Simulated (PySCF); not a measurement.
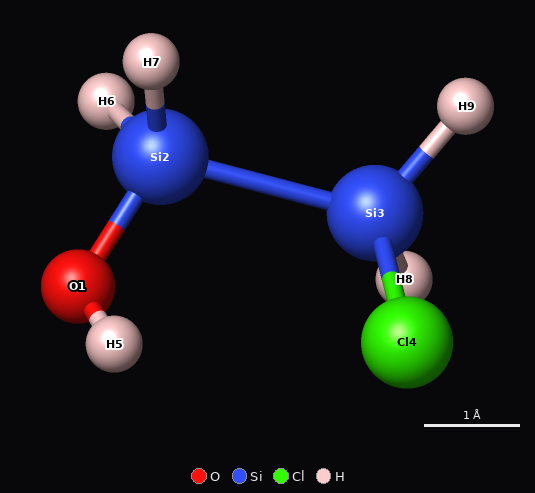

*The input geometry (ball-and-stick view, seen at a tilt; atoms are numbered from 1 in the order of the input).*

Bond lengths as drawn: Cl–Si 2.08 Å, H–O 0.96 Å, H–Si 1.48 to 1.49 Å, O–Si 1.65 Å and Si–Si 2.35 Å.

## Energy and gradient calculation of Si2H5ClO

The run: energy and gradient calculation of Si2H5ClO, SMILES O[SiH2][SiH2]Cl. Method and program: HF/STO-3G, RHF (PySCF 2.14.0).

The geometry comes from this level: PBE0-D4/def2-TZVP. Figures and captions count atoms from 1; the log counts them from 0 in places.

The input (input.py)
```python
import pyscf.grad
from pyscf import gto, scf

system = gto.Mole()
system.atom = '''
O       -1.940600       0.469000      -0.094400
Si      -0.430800       0.947000       0.365300
Si       1.118900      -0.645500      -0.395400
Cl       0.206900      -2.468800       0.006900
H       -2.152000      -0.459100       0.028600
H       -0.204500       2.284700      -0.234700
H       -0.300400       1.050600       1.846400
H        1.369800      -0.599200      -1.858100
H        2.421200      -0.625100       0.318400
'''
system.spin = 0
system.verbose = 4
system.basis = 'sto-3g'
system.max_memory = 1860
system.build()

hf = scf.RHF(system)
hf.conv_tol = 1e-10
hf.kernel()
if not hf.converged:
    hf = hf.newton().run(hf.mo_coeff, hf.mo_occ)

e_final = hf.e_tot
print('E(%s) = %.9f' % ('HF', e_final))
grad = hf.Gradients().kernel()
hf.analyze()
```

Machine: 1 thread of Arm Neoverse V1, 24 GiB of memory available, shared host.

Run as:
```bash
OMP_NUM_THREADS=1 python input.py
```

Log
```
PySCF version 2.14.0

[INPUT] num. atoms = 9
[INPUT] num. electrons = 58
[INPUT] charge = 0
[INPUT] spin (= nelec alpha-beta = 2S) = 0
[INPUT] symmetry False subgroup None
[INPUT] Mole.unit = angstrom
[INPUT] Symbol           X                Y                Z      unit          X                Y                Z       unit  Magmom
[INPUT]  1 O     -1.940600000000   0.469000000000  -0.094400000000 AA   -3.667202517331   0.886281552421  -0.178390146159 Bohr   0.0
[INPUT]  2 Si    -0.430800000000   0.947000000000   0.365300000000 AA   -0.814094014463   1.789570639963   0.690316953304 Bohr   0.0
[INPUT]  3 Si     1.118900000000  -0.645500000000  -0.395400000000 AA    2.114414560776  -1.219818213407  -0.747197709653 Bohr   0.0
[INPUT]  4 Cl     0.206900000000  -2.468800000000   0.006900000000 AA    0.390984335173  -4.665355856326   0.013039110259 Bohr   0.0
[INPUT]  5 H     -2.152000000000  -0.459100000000   0.028600000000 AA   -4.066690620064  -0.867573263788   0.054046167163 Bohr   0.0
[INPUT]  6 H     -0.204500000000   2.284700000000  -0.234700000000 AA   -0.386448992474   4.317457276794  -0.443518721435 Bohr   0.0
[INPUT]  7 H     -0.300400000000   1.050600000000   1.846400000000 AA   -0.567673727819   1.985346266468   3.489190316397 Bohr   0.0
[INPUT]  8 H      1.369800000000  -0.599200000000  -1.858100000000 AA    2.588546845429  -1.132323893839  -3.511300112054 Bohr   0.0
[INPUT]  9 H      2.421200000000  -0.625100000000   0.318400000000 AA    4.575404892797  -1.181267800466   0.601688798062 Bohr   0.0

nuclear repulsion = 273.906360749783
number of shells = 23
number of NR pGTOs = 111
number of NR cGTOs = 37
basis = sto-3g
ecp = {}

******** <class 'pyscf.scf.hf.RHF'> ********
method = RHF
initial guess = minao
damping factor = 0
level_shift factor = 0
DIIS = <class 'pyscf.scf.diis.CDIIS'>
diis_start_cycle = 1
diis_space = 8
diis_damp = 0
SCF conv_tol = 1e-10
SCF conv_tol_grad = None
SCF max_cycles = 50
direct_scf = True
direct_scf_tol = 1e-13
Set gradient conv threshold to 1e-05
Initial guess from minao.
init E= -1101.95582600653
  HOMO = -0.286714549022511  LUMO = 0.167206893177557  gap/eV = 12.35183
cycle= 1 E= -1102.5228226729  delta_E= -0.567  |g|= 0.448  |ddm|= 3.24
  HOMO = -0.223629704966982  LUMO = 0.301291997471192  gap/eV = 14.28385
cycle= 2 E= -1102.60400598028  delta_E= -0.0812  |g|= 0.121  |ddm|= 0.921
  HOMO = -0.304506094359875  LUMO = 0.33337044058029  gap/eV = 17.35750
cycle= 3 E= -1102.60964202826  delta_E= -0.00564  |g|= 0.0227  |ddm|= 0.211
  HOMO = -0.306618845592535  LUMO = 0.333401140625002  gap/eV = 17.41583
cycle= 4 E= -1102.61000705762  delta_E= -0.000365  |g|= 0.00271  |ddm|= 0.0695
  HOMO = -0.307183487402211  LUMO = 0.332433846597188  gap/eV = 17.40487
cycle= 5 E= -1102.61001283892  delta_E= -5.78e-06  |g|= 0.000588  |ddm|= 0.00863
  HOMO = -0.307159380311741  LUMO = 0.332574102190982  gap/eV = 17.40803
cycle= 6 E= -1102.61001313135  delta_E= -2.92e-07  |g|= 0.000143  |ddm|= 0.00196
  HOMO = -0.307172853141337  LUMO = 0.33257377869227  gap/eV = 17.40839
cycle= 7 E= -1102.61001314963  delta_E= -1.83e-08  |g|= 3.46e-05  |ddm|= 0.000505
  HOMO = -0.307173916554182  LUMO = 0.332574236434634  gap/eV = 17.40843
cycle= 8 E= -1102.61001315068  delta_E= -1.06e-09  |g|= 4.65e-06  |ddm|= 0.000132
  HOMO = -0.307173799063535  LUMO = 0.33257588478365  gap/eV = 17.40848
cycle= 9 E= -1102.6100131507  delta_E= -1.82e-11  |g|= 7.34e-07  |ddm|= 1.76e-05
  HOMO = -0.307173807208305  LUMO = 0.332575803107215  gap/eV = 17.40847
```

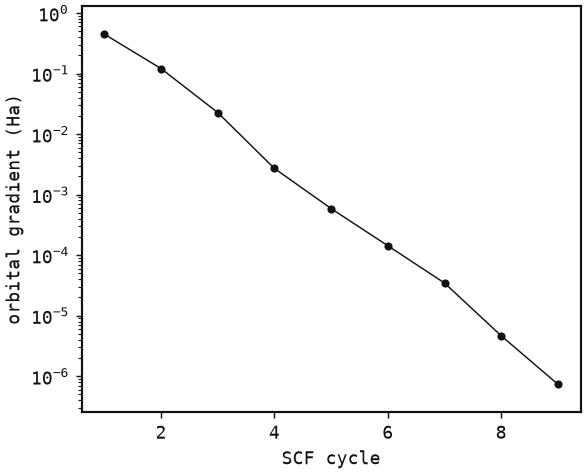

*Convergence of the self-consistent field: orbital gradient against the SCF cycle.*

The residual falls at every step.

```
Extra cycle  E= -1102.6100131507  delta_E= -1.14e-12  |g|= 3.01e-07  |ddm|= 1.63e-06
converged SCF energy = -1102.6100131507
E(HF) = -1102.610013151

******** <class 'pyscf.grad.rhf.Gradients'> for <class 'pyscf.scf.hf.RHF'> ********
unit = Eh/Bohr
--------------- RHF gradients ---------------
         x                y                z
0 O     0.0217081888    -0.0322362723     0.0137863193
1 Si    -0.0411886792    -0.0062172994    -0.0156378228
2 Si    -0.0185716951    -0.0361098928     0.0076279770
3 Cl     0.0029160162     0.0129950647    -0.0012613874
4 H    -0.0045867579     0.0266641883    -0.0089740368
5 H     0.0046545173     0.0286097168    -0.0123291539
6 H     0.0034338994     0.0015794126     0.0320819016
7 H     0.0046270991     0.0024480666    -0.0303999671
8 H     0.0270074114     0.0022670155     0.0151061703
----------------------------------------------
**** SCF Summaries ****
Total Energy =                       -1102.610013150700297
Nuclear Repulsion Energy =             273.906360749782777
One-electron Energy =                -2078.928676241730045
Two-electron Energy =                  702.412302341246914
Two-electron Coulomb Energy =          781.188951016741612
DFT Exchange-Correlation Energy =      -78.776648675494698
HOMO-LUMO gap [eV] =                    17.408473602440171
**** MO energy ****
MO #1   energy= -103.617896536317  occ= 2
MO #2   energy= -68.0291834731315  occ= 2
MO #3   energy= -68.0180385344365  occ= 2
MO #4   energy= -20.1902473920393  occ= 2
MO #5   energy= -10.3128191901777  occ= 2
MO #6   energy= -7.75634699462582  occ= 2
MO #7   energy= -7.75141417929053  occ= 2
MO #8   energy= -7.75129941516592  occ= 2
MO #9   energy= -6.01289452286523  occ= 2
MO #10  energy= -6.00146196148656  occ= 2
MO #11  energy= -4.03807501788053  occ= 2
MO #12  energy= -4.03734551426381  occ= 2
MO #13  energy= -4.03646580672713  occ= 2
MO #14  energy= -4.02690884131354  occ= 2
MO #15  energy= -4.0266640939462   occ= 2
MO #16  energy= -4.02577709222737  occ= 2
MO #17  energy= -1.24811540747989  occ= 2
MO #18  energy= -0.995247494925556 occ= 2
MO #19  energy= -0.721848862266762 occ= 2
MO #20  energy= -0.65240330562732  occ= 2
MO #21  energy= -0.54777937375632  occ= 2
MO #22  energy= -0.480420347509797 occ= 2
MO #23  energy= -0.464468751211101 occ= 2
MO #24  energy= -0.454388864532264 occ= 2
MO #25  energy= -0.423285817412314 occ= 2
MO #26  energy= -0.390082552518221 occ= 2
MO #27  energy= -0.368771628449832 occ= 2
MO #28  energy= -0.365210591396885 occ= 2
MO #29  energy= -0.307173807208305 occ= 2
MO #30  energy= 0.332575803107215  occ= 0
MO #31  energy= 0.367317348584718  occ= 0
MO #32  energy= 0.452815228735673  occ= 0
MO #33  energy= 0.489887680203526  occ= 0
MO #34  energy= 0.498020332075951  occ= 0
MO #35  energy= 0.566366772577436  occ= 0
MO #36  energy= 0.592382368019872  occ= 0
MO #37  energy= 0.741327802185482  occ= 0
 ** Mulliken pop on meta-lowdin orthogonal AOs  **
 ** Mulliken pop  **
pop of  0 O 1s            1.99990
pop of  0 O 2s            1.67797
pop of  0 O 2px           1.49902
pop of  0 O 2py           1.30386
pop of  0 O 2pz           1.88805
pop of  1 Si 1s           2.00000
pop of  1 Si 2s           1.99985
pop of  1 Si 3s           1.13333
pop of  1 Si 2px          1.99919
pop of  1 Si 2py          1.99894
pop of  1 Si 2pz          1.99894
pop of  1 Si 3px          0.66494
pop of  1 Si 3py          0.80162
pop of  1 Si 3pz          0.79793
pop of  2 Si 1s           2.00000
pop of  2 Si 2s           1.99981
pop of  2 Si 3s           1.19468
pop of  2 Si 2px          1.99889
pop of  2 Si 2py          1.99901
pop of  2 Si 2pz          1.99891
pop of  2 Si 3px          0.81782
pop of  2 Si 3py          0.66968
pop of  2 Si 3pz          0.81883
pop of  3 Cl 1s           2.00000
pop of  3 Cl 2s           1.99990
pop of  3 Cl 3s           1.92913
pop of  3 Cl 2px          1.99993
pop of  3 Cl 2py          1.99976
pop of  3 Cl 2pz          1.99997
pop of  3 Cl 3px          1.87650
pop of  3 Cl 3py          1.58655
pop of  3 Cl 3pz          1.96014
pop of  4 H 1s            0.86594
pop of  5 H 1s            1.13503
pop of  6 H 1s            1.14679
pop of  7 H 1s            1.11956
pop of  8 H 1s            1.11966
 ** Mulliken atomic charges  **
charge of    0O =     -0.36880
charge of    1Si =      0.60527
charge of    2Si =      0.50238
charge of    3Cl =     -0.35188
charge of    4H =      0.13406
charge of    5H =     -0.13503
charge of    6H =     -0.14679
charge of    7H =     -0.11956
charge of    8H =     -0.11966
Dipole moment(X, Y, Z, Debye):  1.64984,  2.19871,  0.05466
```

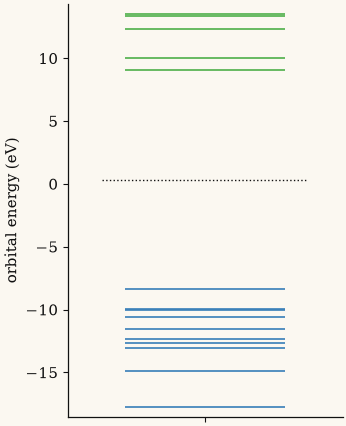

*Orbital energies near the frontier; the dotted line parts filled from empty levels, and levels within 0.02 eV of each other stand side by side.*

Highest filled −8.36 eV, lowest empty 9.05 eV, 17.41 eV apart.

Results in brief

| quantity | value |
| --- | --- |
| outcome | converged |
| total energy | −1102.610013 hartree |
| basis functions | 37 |
| largest force | 2.288 eV/Å |
| HOMO | −8.36 eV |
| LUMO | 9.05 eV |
| dipole moment | 2.75 D |
| wall time | 2.1 s |
| peak memory | 0.12 GiB |
